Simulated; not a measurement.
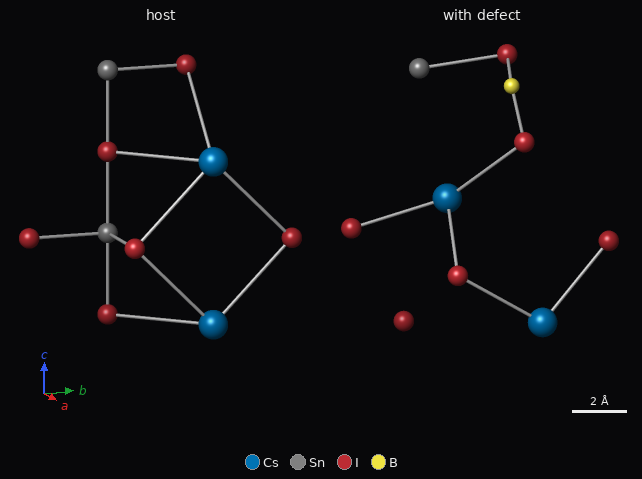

Left: perfect CsSnI₃. Right: the same region with a pair of point defects, after relaxing the atoms in a supercell of 40 sites. A ball-and-stick model of the atoms within 6.0 Å of one point, in a slice 4.2 Å thick across the line of sight, seen slightly off an axis.

The calculation used an electronic-structure code, DFT, PBEsol, PAW, plane waves. (plane-wave cutoff 420 eV; k-point mesh 1 × 1 × 1; mesh shifted by (0.25, 0.25, 0.25); collinear spin) Fermi-Dirac smearing of 0.01 eV. The axes drawn are those of the host's conventional cell.

What kind of defect was made?

A caesium atom is replaced by boron and a tin atom is replaced by caesium, the two sites 5.3 Å apart.

The charge state of the cell is 0.

How does the lattice respond?

The B atom ends with 3 I at 2.15 to 2.25 Å. In the host the Sn atom has 6 I at 3.08 Å; the Cs atom ends with 5 I at 3.63 to 3.99 Å. Of the host's atoms, an iodine atom moves furthest from its site, by 4.04 Å. The B atom itself moves about 2.94 Å from where it was put, the exact value depending on how a shift of the host is counted. The Cs atom itself moves about 1.61 Å from where it was put, the exact value depending on how a shift of the host is counted. The cell's net moment is 1.00 μB.

The PBEsol relaxation behind this (40 atoms in its input) needed 1.8 min of wall time on one NVIDIA H100 GPU, with 4 threads of AMD EPYC 7R13. The command was `dft run in.yaml --threads 4 --pin off --max-ram 42750MiB --runs-dir r --events-out ev --progress --plain --backend cuda --devices 0, --max-vram 37GiB`. The machine was shared, so the time is rough. The program was a development build.
